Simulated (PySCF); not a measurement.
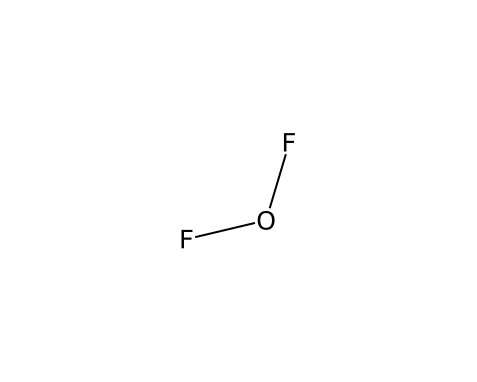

2D structure.

**Give its SMILES.**

FOF

**What is the molecular formula?**

OF2.

**An optimisation with PBE/def2-TZVP gave a structure of which point group?**

C2v.

More results for the same structure follow; atom numbers are the same in all pictures, views and colours differ. Computed geometry: PBE/def2-TZVP optimisation.

**Shape**

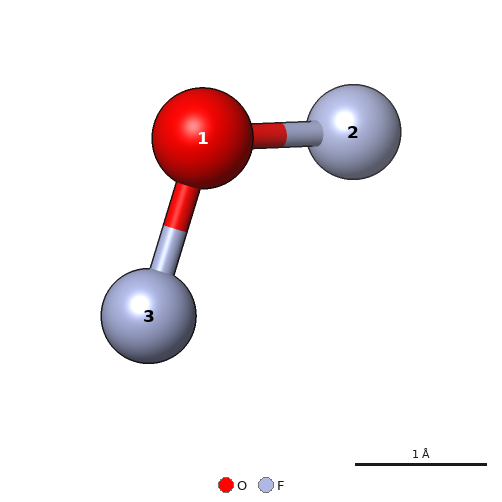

Atoms carry their numbers in the input.

Estimate the angles F2–O1–F3.

```json
{"angle": "F2–O1–F3", "degrees": "104.8"}
```

**Vibrations**

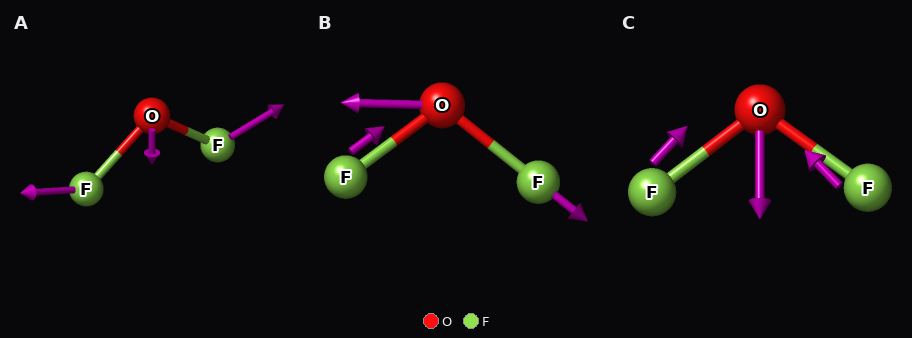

3 normal modes of one molecule or complex, as arrows. Harmonic vibrations computed with RKS-based PBE, O def2-TZVP, F def2-TZVP; non-relativistic; density fitting (PySCF 2.14.0) at a stationary point of the same level.

**Match the panels to the wavenumbers 450 cm⁻¹, 798 cm⁻¹, 971 cm⁻¹.**

A: 450 cm⁻¹
B: 798 cm⁻¹, out-of-phase stretching of 2 F–O bonds
C: 971 cm⁻¹, in-phase stretching of 2 F–O bonds

**Charges**

The questions are on Mulliken charges. Properties computed with RKS-based PBE, O def2-TZVP, F def2-TZVP; non-relativistic; density fitting (PySCF 2.14.0).

List the Mulliken charges.

| atom | value (e) |
| --- | --- |
| O1 | 0.10 |
| F2 | −0.05 |
| F3 | −0.05 |

**Dipole moment**

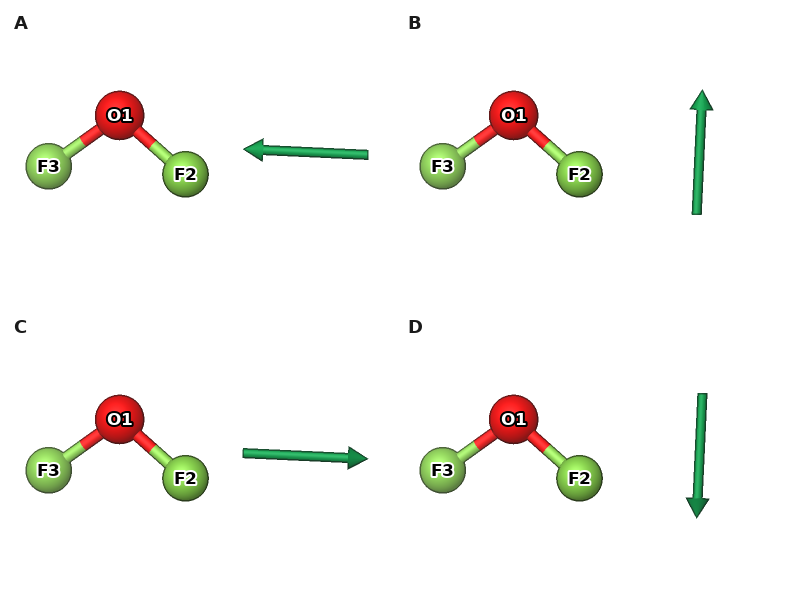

The same molecule four times, each with an arrow. Properties computed with RKS-based PBE, O def2-TZVP, F def2-TZVP; non-relativistic; density fitting (PySCF 2.14.0).

**Which arrow points along the dipole moment, from the negative to the positive end?**

B. The dipole moment is 0.27 D; it points from the side of F2, F3 to the side of O1 (the outermost atoms at the two ends).

Mulliken values depend strongly on the basis set and can even reverse the polarity of a bond.

Run time: the PySCF run behind this (3 atoms in its input) needed 9.7 s of wall time on 2 threads of Arm Neoverse V2. The host was shared with other jobs.
